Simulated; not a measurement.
**Ga31GeN32 (charge −1): geometry relaxation (part 1 of 2)**

- system: Ga31GeN32 (defect cell, 64 atoms in the cell, total charge −1)
- method: DFT, PBEsol, PAW, plane waves

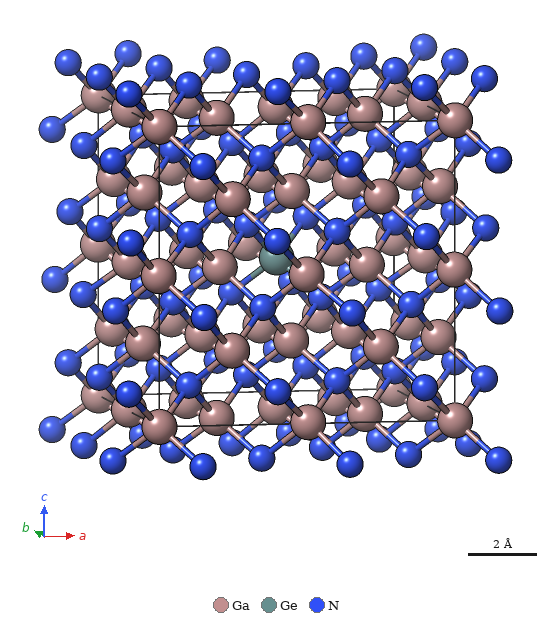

Figure 1. The starting structure (ball-and-stick view of the cell of the calculation, seen slightly off an axis; bonded neighbours outside the cell are drawn too). Near neighbours in the crystal (not all of them lie inside the picture): Ga has 4 N at 1.88 to 2.02 Å; Ge has 4 N at 1.92 to 1.94 Å; N has 4 Ga at 1.88 to 2.02 Å; N has 3 Ga at 1.91 to 2.02 Å and 1 Ge at 1.92 to 1.94 Å.

## Input
```yaml
crystal:
  lattice:
    - [8.996242, 0.000000, 0.000000]
    - [0.000000, 8.996242, 0.000000]
    - [0.000000, 0.000000, 8.996242]
  atoms:
    - { symbol: Ga, position: [0.000451, 0.996715, 0.999866] }
    - { symbol: Ga, position: [0.998698, 0.001050, 0.502120] }
    - { symbol: Ga, position: [0.000892, 0.502151, 0.004397] }
    - { symbol: Ga, position: [0.002333, 0.497865, 0.497418] }
    - { symbol: Ga, position: [0.505183, 0.004482, 0.003801] }
    - { symbol: Ga, position: [0.499551, 0.001943, 0.496525] }
    - { symbol: Ga, position: [0.497065, 0.500692, 0.002943] }
    - { symbol: Ga, position: [0.246030, 0.249746, 0.998118] }
    - { symbol: Ga, position: [0.256793, 0.251896, 0.500229] }
    - { symbol: Ga, position: [0.247285, 0.750996, 0.001848] }
    - { symbol: Ga, position: [0.249258, 0.751781, 0.501139] }
    - { symbol: Ga, position: [0.748199, 0.252834, 0.000341] }
    - { symbol: Ga, position: [0.754357, 0.252117, 0.497342] }
    - { symbol: Ga, position: [0.750121, 0.750573, 0.000323] }
    - { symbol: Ga, position: [0.747106, 0.750981, 0.499006] }
    - { symbol: Ga, position: [0.247028, 0.999273, 0.248190] }
    - { symbol: Ga, position: [0.249107, 0.000564, 0.752921] }
    - { symbol: Ga, position: [0.249480, 0.501698, 0.249521] }
    - { symbol: Ga, position: [0.247587, 0.498837, 0.749272] }
    - { symbol: Ga, position: [0.749848, 0.000111, 0.250695] }
    - { symbol: Ga, position: [0.751326, 0.997767, 0.752052] }
    - { symbol: Ga, position: [0.744807, 0.499145, 0.251135] }
    - { symbol: Ga, position: [0.747738, 0.501724, 0.748799] }
    - { symbol: Ga, position: [0.996267, 0.248805, 0.251289] }
    - { symbol: Ga, position: [0.001905, 0.252120, 0.754105] }
    - { symbol: Ga, position: [0.996209, 0.746914, 0.248361] }
    - { symbol: Ga, position: [0.001492, 0.750961, 0.746790] }
    - { symbol: Ga, position: [0.497118, 0.245875, 0.251108] }
    - { symbol: Ga, position: [0.500350, 0.249559, 0.748602] }
    - { symbol: Ga, position: [0.497384, 0.751845, 0.248402] }
    - { symbol: Ga, position: [0.501002, 0.750846, 0.748824] }
    - { symbol: Ge, position: [0.500254, 0.500236, 0.500542] }
    - { symbol: N, position: [0.124784, 0.119149, 0.123287] }
    - { symbol: N, position: [0.130071, 0.123836, 0.625364] }
    - { symbol: N, position: [0.127855, 0.622846, 0.127051] }
    - { symbol: N, position: [0.125739, 0.626788, 0.626455] }
    - { symbol: N, position: [0.626972, 0.122483, 0.127086] }
    - { symbol: N, position: [0.627310, 0.121876, 0.625202] }
    - { symbol: N, position: [0.624996, 0.625209, 0.124149] }
    - { symbol: N, position: [0.625787, 0.623844, 0.622348] }
    - { symbol: N, position: [0.372895, 0.375315, 0.126378] }
    - { symbol: N, position: [0.375862, 0.377831, 0.626607] }
    - { symbol: N, position: [0.376035, 0.874408, 0.121968] }
    - { symbol: N, position: [0.374189, 0.876112, 0.622744] }
    - { symbol: N, position: [0.875099, 0.377743, 0.128172] }
    - { symbol: N, position: [0.875485, 0.377575, 0.623444] }
    - { symbol: N, position: [0.871757, 0.873243, 0.124637] }
    - { symbol: N, position: [0.877979, 0.874340, 0.627920] }
    - { symbol: N, position: [0.377081, 0.128349, 0.376058] }
    - { symbol: N, position: [0.372642, 0.123824, 0.874316] }
    - { symbol: N, position: [0.372044, 0.619755, 0.376619] }
    - { symbol: N, position: [0.375504, 0.625573, 0.873192] }
    - { symbol: N, position: [0.878135, 0.123336, 0.375768] }
    - { symbol: N, position: [0.869831, 0.126979, 0.875632] }
    - { symbol: N, position: [0.871839, 0.626727, 0.377642] }
    - { symbol: N, position: [0.874298, 0.626118, 0.874522] }
    - { symbol: N, position: [0.124663, 0.376435, 0.374412] }
    - { symbol: N, position: [0.124328, 0.377588, 0.880689] }
    - { symbol: N, position: [0.126642, 0.875454, 0.374369] }
    - { symbol: N, position: [0.122748, 0.874379, 0.877566] }
    - { symbol: N, position: [0.625827, 0.376844, 0.379418] }
    - { symbol: N, position: [0.630247, 0.379306, 0.878209] }
    - { symbol: N, position: [0.627653, 0.875693, 0.378567] }
    - { symbol: N, position: [0.620683, 0.877744, 0.874602] }
  symmetry: { detect: false }
kpoints:
  mp_grid: { grid: [1, 1, 1], shift: [0.25, 0.25, 0.25] }
hamiltonian:
  xc: pbesol
total_charge: -1
scf:
  occupations: { method: fermi_dirac, width: 0.01 }
relax:
  f_tol: 0.03
  max_steps: 80
  escape_saddle: false
  adjacent_minimum: "off"
output:
  forces: true
  eigenvalues: true
  populations: true
  charged_corrections: { epsilon: 9.7 }
```

Launch command:
```bash
dft run in.yaml --threads 8 --pin off --max-ram 17100MiB --runs-dir r --events-out ev --progress --plain
```

## Output
```
Pseudopotentials: kind: paw
Functional definition: PBEsol
  exchange = pbesol_x
  correlation = pbesol_c
Crystal: 64 atoms, lattice volume = 728.087 Å³
Basis set: ecut = 420 eV, 14147 PW (Γ), exchange–correlation on 128×128×128 points (8 copies of the dense FFT grid, shifted against one another)
Bands: 353, of which v1, the nominal top of the filled ones, is band 289 counted from 1 (288 counted from 0)
Symmetry: 1 space group operations
k-points: 1
Non-local potential: Ga, projectors of the file, l = 0: 2, l = 1: 2, l = 2: 3, l = 3: 1
Non-local potential: Ge, projectors of the file, l = 0: 2, l = 1: 2, l = 2: 3, l = 3: 1
Non-local potential: N, projectors of the file, l = 0: 2, l = 1: 2, l = 2: 1
PAW form: soft (Blöchl's): semilocal exchange-correlation on the pseudo side does not see the compensation charge
PAW frozen core: Ga, regenerated for the run's functional, and the local potential with it (the file was generated under x = pbe(κ = 0.804, μ = 0.2195149727645171), c = pbe(β = 0.06672455060314922))
PAW frozen core: Ge, regenerated for the run's functional, and the local potential with it (the file was generated under x = pbe(κ = 0.804, μ = 0.2195149727645171), c = pbe(β = 0.06672455060314922))
PAW frozen core: N, regenerated for the run's functional, and the local potential with it (the file was generated under x = pbe(κ = 0.804, μ = 0.2195149727645171), c = pbe(β = 0.06672455060314922))
PAW one-centre angular grid: Ga, 590 points (default); XC on 64 Gauss nodes
PAW one-centre angular grid: Ge, 590 points (default); XC on 64 Gauss nodes
PAW one-centre angular grid: N, 110 points (default); XC on 64 Gauss nodes
Initial density: superposition of atomic densities (neutral atoms scaled as one to the charged cell's electrons: chi_scale 0, normalization atom), corrected by the library's trained network
Initial wavefunctions: pseudopotential atomic-orbital guess
Functional: x = pbesol(κ = 0.804, μ = 0.12345679012345678), c = pbesol(β = 0.046)
SCF iter   1: F=—  HF=-132426.374957 eV  |F-HF|=—  |Δ(HF+E_count)|=         —  Δρ=1.71e-2  dr2=1.65e0  ethr=1.77e-3  ⟨swp⟩=8.0  Hψ=1399  notcnv=0  defer=28
preconditioner: auto → Resta (q_TF=auto, 2.625 Å⁻¹)  ε∞=5.0  [insulator: Δε(μ)=0.938 eV  Ē_g=16.458 eV  σ=0.010 eV  W_gap=1.00  n_scr=250 (ndim 8)  ℏωp=33.1 eV  f_vac=0.001  D(μ)=0.00/eV (n_scr^D=0)  ε∞_Penn≈5.0]
SCF iter   2: F=—  HF=-132425.912543 eV  |F-HF|=—  |Δ(HF+E_count)|=   4.62e-1  Δρ=5.93e-3  dr2=2.73e-1  ethr=2.85e-4  ⟨swp⟩=3.0  Hψ=690  notcnv=0  defer=60
SCF iter   3: F=—  HF=-132425.830494 eV  |F-HF|=—  |Δ(HF+E_count)|=   8.20e-2  Δρ=2.18e-3  dr2=3.03e-2  ethr=4.72e-5  ⟨swp⟩=2.0  Hψ=579  notcnv=0  defer=60
SCF iter   4: F=—  HF=-132425.820155 eV  |F-HF|=—  |Δ(HF+E_count)|=   1.03e-2  Δρ=8.49e-4  dr2=4.82e-3  ethr=5.24e-6  ⟨swp⟩=2.0  Hψ=569  notcnv=0  defer=60
SCF iter   5: F=—  HF=-132425.822716 eV  |F-HF|=—  |Δ(HF+E_count)|=   2.56e-3  Δρ=2.06e-4  dr2=1.81e-4  ethr=8.34e-7  ⟨swp⟩=2.0  Hψ=605  notcnv=0  defer=60
SCF iter   6: F=-132425.822754 eV  HF=-132425.822755 eV  |F-HF|=6.79e-7  |Δ(HF+E_count)|=   3.85e-5  Δρ=3.00e-5  dr2=4.44e-6  ethr=3.89e-9  ⟨swp⟩=11.0  Hψ=1740  notcnv=0
SCF 1 converged in 6 iterations: F = -132425.822754 eV  dr2 = 4.44e-6
  greatest PAW one-centre occupation: 0.999 electrons in one spin orbital (limit 2), on the Ge atom at site 31 (counted from 0), in its partial waves of l = 2
relax step   1: F+E_penalty+E_count = -132425.82275385 eV  Δ(F+E_penalty+E_count) = +0.000e0 eV  max|allowed force component| = 1.240e0 eV/Å  Δτ_max = 0.0000 Å  (6 SCF iters, dr2 threshold 2.25e-5 eV, accepted)
Initial density: handed on by an earlier stage of this run
Initial wavefunctions: those handed on with the density
iter 1 solved again at ethr=1.18e-5 eV; its pass at ethr=3.10e-3 eV (dr2=6.83e-2 eV) is discarded
SCF iter   1: F=—  HF=-132426.412559 eV  |F-HF|=—  |Δ(HF+E_count)|=         —  Δρ=4.56e-3  dr2=7.17e-2  ethr=1.18e-5  ⟨swp⟩=2.0  Hψ=918  notcnv=0  defer=60
preconditioner: auto → Resta (q_TF=auto, 2.625 Å⁻¹)  ε∞=4.9  [insulator: Δε(μ)=1.040 eV  Ē_g=16.659 eV  σ=0.010 eV  W_gap=1.00  n_scr=250 (ndim 8)  ℏωp=33.1 eV  f_vac=0.000  D(μ)=0.00/eV (n_scr^D=0)  ε∞_Penn≈4.9]
SCF iter   2: F=—  HF=-132426.398496 eV  |F-HF|=—  |Δ(HF+E_count)|=   1.41e-2  Δρ=2.29e-3  dr2=1.85e-2  ethr=1.18e-5  ⟨swp⟩=3.0  Hψ=549  notcnv=0  defer=60
SCF iter   3: F=—  HF=-132426.394558 eV  |F-HF|=—  |Δ(HF+E_count)|=   3.94e-3  Δρ=2.53e-4  dr2=5.65e-4  ethr=3.21e-6  ⟨swp⟩=2.0  Hψ=549  notcnv=0  defer=60
SCF iter   4: F=—  HF=-132426.394544 eV  |F-HF|=—  |Δ(HF+E_count)|=   1.41e-5  Δρ=1.52e-4  dr2=1.32e-4  ethr=9.77e-8  ⟨swp⟩=2.0  Hψ=577  notcnv=0  defer=60
SCF iter   5: F=—  HF=-132426.394425 eV  |F-HF|=—  |Δ(HF+E_count)|=   1.20e-4  Δρ=3.56e-5  dr2=1.43e-5  ethr=2.28e-8  ⟨swp⟩=2.0  Hψ=577  notcnv=0  defer=60
SCF iter   6: F=-132426.394423 eV  HF=-132426.394424 eV  |F-HF|=5.52e-7  |Δ(HF+E_count)|=   7.22e-7  Δρ=1.17e-5  dr2=1.67e-6  ethr=2.48e-9  ⟨swp⟩=11.0  Hψ=1479  notcnv=0
SCF 2 converged in 6 iterations: F = -132426.394423 eV  dr2 = 1.67e-6
relax step   2: F+E_penalty+E_count = -132426.39442341 eV  Δ(F+E_penalty+E_count) = -5.717e-1 eV  max|allowed force component| = 6.572e-1 eV/Å  Δτ_max = 0.0464 Å  (6 SCF iters, dr2 threshold 9.60e-5 eV, accepted)
SCF iter   1: F=—  HF=-132426.639059 eV  |F-HF|=—  |Δ(HF+E_count)|=         —  Δρ=4.00e-3  dr2=6.65e-2  ethr=1.16e-4  ⟨swp⟩=3.0  Hψ=717  notcnv=0  defer=57
preconditioner: auto → Resta (q_TF=auto, 2.625 Å⁻¹)  ε∞=4.9  [insulator: Δε(μ)=1.054 eV  Ē_g=16.665 eV  σ=0.010 eV  W_gap=1.00  n_scr=250 (ndim 8)  ℏωp=33.1 eV  f_vac=0.000  D(μ)=0.00/eV (n_scr^D=0)  ε∞_Penn≈4.9]
SCF iter   2: F=—  HF=-132426.625170 eV  |F-HF|=—  |Δ(HF+E_count)|=   1.39e-2  Δρ=1.98e-3  dr2=1.62e-2  ethr=1.15e-5  ⟨swp⟩=3.0  Hψ=702  notcnv=0  defer=57
SCF iter   3: F=—  HF=-132426.624224 eV  |F-HF|=—  |Δ(HF+E_count)|=   9.46e-4  Δρ=6.02e-4  dr2=2.29e-3  ethr=2.81e-6  ⟨swp⟩=2.0  Hψ=558  notcnv=0  defer=57
SCF iter   4: F=—  HF=-132426.623864 eV  |F-HF|=—  |Δ(HF+E_count)|=   3.60e-4  Δρ=1.65e-4  dr2=1.81e-4  ethr=3.97e-7  ⟨swp⟩=2.0  Hψ=585  notcnv=0  defer=57
SCF iter   5: F=-132426.623833 eV  HF=-132426.623861 eV  |F-HF|=2.82e-5  |Δ(HF+E_count)|=   2.77e-6  Δρ=5.63e-5  dr2=2.25e-5  ethr=4.67e-9  ⟨swp⟩=11.0  Hψ=1792  notcnv=0
SCF 3 converged in 5 iterations: F = -132426.623833 eV  dr2 = 2.25e-5
relax step   3: F+E_penalty+E_count = -132426.62383266 eV  Δ(F+E_penalty+E_count) = -2.294e-1 eV  max|allowed force component| = 2.515e-1 eV/Å  Δτ_max = 0.0536 Å  (5 SCF iters, dr2 threshold 2.70e-5 eV, accepted)
SCF iter   1: F=—  HF=-132426.640530 eV  |F-HF|=—  |Δ(HF+E_count)|=         —  Δρ=1.04e-3  dr2=6.00e-3  ethr=1.04e-5  ⟨swp⟩=3.0  Hψ=717  notcnv=0  defer=57
preconditioner: auto → Resta (q_TF=auto, 2.625 Å⁻¹)  ε∞=4.9  [insulator: Δε(μ)=1.050 eV  Ē_g=16.654 eV  σ=0.010 eV  W_gap=1.00  n_scr=250 (ndim 8)  ℏωp=33.1 eV  f_vac=0.000  D(μ)=0.00/eV (n_scr^D=0)  ε∞_Penn≈4.9]
SCF iter   2: F=—  HF=-132426.641320 eV  |F-HF|=—  |Δ(HF+E_count)|=   7.90e-4  Δρ=4.99e-4  dr2=1.24e-3  ethr=1.04e-6  ⟨swp⟩=2.0  Hψ=699  notcnv=0  defer=57
SCF iter   3: F=—  HF=-132426.641147 eV  |F-HF|=—  |Δ(HF+E_count)|=   1.73e-4  Δρ=2.05e-4  dr2=2.21e-4  ethr=2.15e-7  ⟨swp⟩=2.0  Hψ=580  notcnv=0  defer=57
SCF iter   4: F=—  HF=-132426.641107 eV  |F-HF|=—  |Δ(HF+E_count)|=   4.03e-5  Δρ=3.54e-5  dr2=1.03e-5  ethr=3.83e-8  ⟨swp⟩=2.0  Hψ=580  notcnv=0  defer=57
SCF iter   5: F=-132426.641105 eV  HF=-132426.641106 eV  |F-HF|=1.89e-6  |Δ(HF+E_count)|=   4.62e-7  Δρ=1.53e-5  dr2=1.42e-6  ethr=1.60e-9  ⟨swp⟩=12.0  Hψ=1447  notcnv=0
SCF 4 converged in 5 iterations: F = -132426.641105 eV  dr2 = 1.42e-6
relax step   4: F+E_penalty+E_count = -132426.64110455 eV  Δ(F+E_penalty+E_count) = -1.727e-2 eV  max|allowed force component| = 4.116e-2 eV/Å  Δτ_max = 0.0265 Å  (5 SCF iters, dr2 threshold 9.27e-6 eV, accepted)
SCF iter   1: F=—  HF=-132426.639702 eV  |F-HF|=—  |Δ(HF+E_count)|=         —  Δρ=1.48e-4  dr2=8.06e-5  ethr=1.54e-7  ⟨swp⟩=2.0  Hψ=710  notcnv=0  defer=57
preconditioner: auto → Resta (q_TF=auto, 2.625 Å⁻¹)  ε∞=4.9  [insulator: Δε(μ)=1.051 eV  Ē_g=16.654 eV  σ=0.010 eV  W_gap=1.00  n_scr=250 (ndim 8)  ℏωp=33.1 eV  f_vac=0.000  D(μ)=0.00/eV (n_scr^D=0)  ε∞_Penn≈4.9]
SCF iter   2: F=—  HF=-132426.641470 eV  |F-HF|=—  |Δ(HF+E_count)|=   1.77e-3  Δρ=7.43e-5  dr2=2.14e-5  ethr=1.40e-8  ⟨swp⟩=2.0  Hψ=411  notcnv=0  defer=57
SCF iter   3: F=—  HF=-132426.641467 eV  |F-HF|=—  |Δ(HF+E_count)|=   3.54e-6  Δρ=2.12e-5  dr2=2.55e-6  ethr=3.70e-9  ⟨swp⟩=2.0  Hψ=585  notcnv=0  defer=57
SCF iter   4: F=—  HF=-132426.641466 eV  |F-HF|=—  |Δ(HF+E_count)|=   6.55e-7  Δρ=5.35e-6  dr2=2.51e-7  ethr=4.41e-10  ⟨swp⟩=2.0  Hψ=585  notcnv=0  defer=57
SCF iter   5: F=-132426.641466 eV  HF=-132426.641466 eV  |F-HF|=5.80e-8  |Δ(HF+E_count)|=   3.17e-8  Δρ=2.23e-6  dr2=3.86e-8  ethr=1.73e-11  ⟨swp⟩=10.0  Hψ=1463  notcnv=0
SCF 5 converged in 5 iterations: F = -132426.641466 eV  dr2 = 3.86e-8
relax step   5: F+E_penalty+E_count = -132426.64146620 eV  Δ(F+E_penalty+E_count) = -3.616e-4 eV  max|allowed force component| = 4.138e-3 eV/Å  Δτ_max = 0.0033 Å  (5 SCF iters, accepted)
```

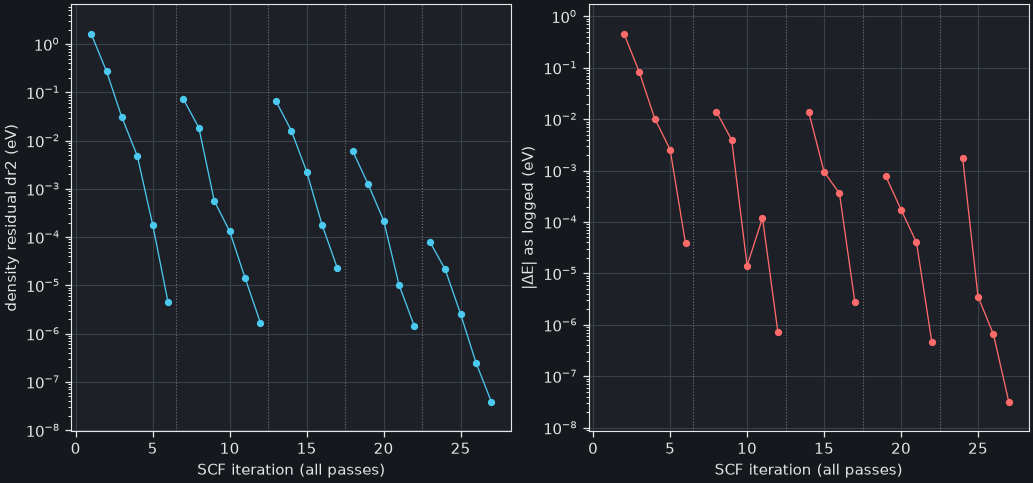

Figure 2. Convergence of the self-consistent field: density residual dr2 and size of the energy change against the SCF iteration. The dotted lines part the SCF passes of the relaxation: geometry steps, rejected trials and re-solves on a re-selected basis. The 5 passes take 5 to 6 iterations each, 27 in all.

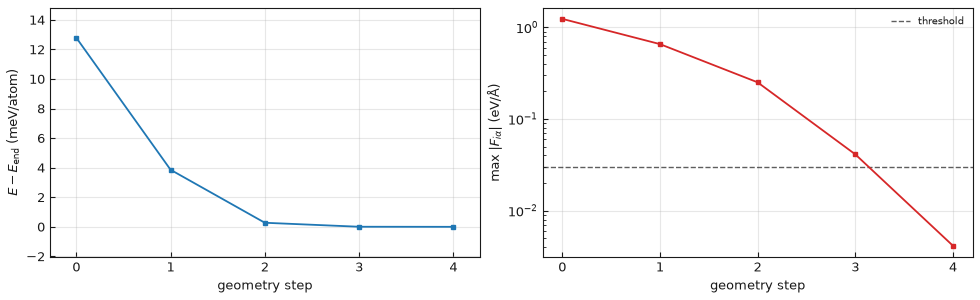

Figure 3. Progress of the relaxation, step by step (the first geometry is step 0 here and step 1 in the log).

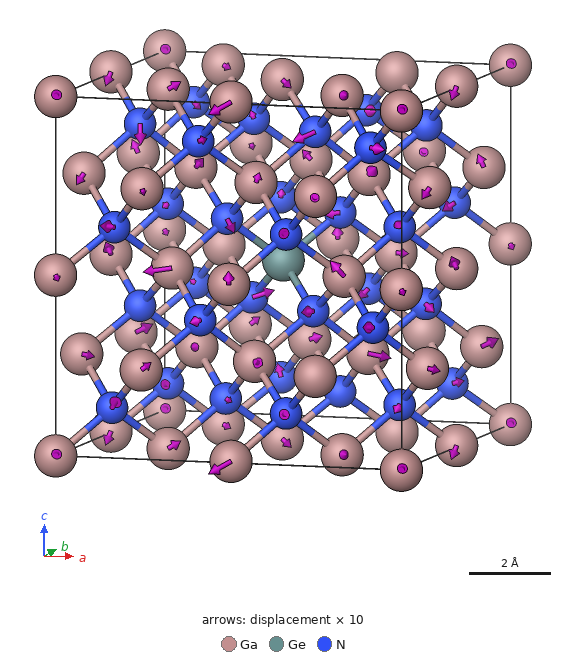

Figure 4. The starting structure with the displacements as pink arrows, magnified 10 times (ball-and-stick view of the cell of the calculation, seen slightly off an axis). Ga9 moves most: 0.075 Å. By element the largest moves are Ga 0.075 Å, N 0.066 Å, Ge 0.006 Å. The cell doesn't change. Distances before and after: Ga29–N62 2.022 → 1.938 Å, Ga18–N51 1.911 → 1.981 Å, Ga5–N37 1.886 → 1.951 Å, Ga22–N61 1.920 → 1.983 Å. Among the angles that change: Ga5–N64–Ga31 113.6° → 108.9°, Ga12–N62–Ga23 112.7° → 108.9°, N37–Ga5–N50 113.0° → 109.4°. After 4 geometry steps the energy has fallen by 12.8 meV per atom. Largest force component: 1.2 eV/Å at the start, 0.0041 eV/Å at the end. (Atoms are counted from 1 in the order of the input.)

Cost: a run of the PBEsol relaxation behind this (64 atoms in its input) took 3.8 s on one NVIDIA GB200 GPU, with 8 threads of Arm Neoverse V2. The host was shared, and the program was a development build.
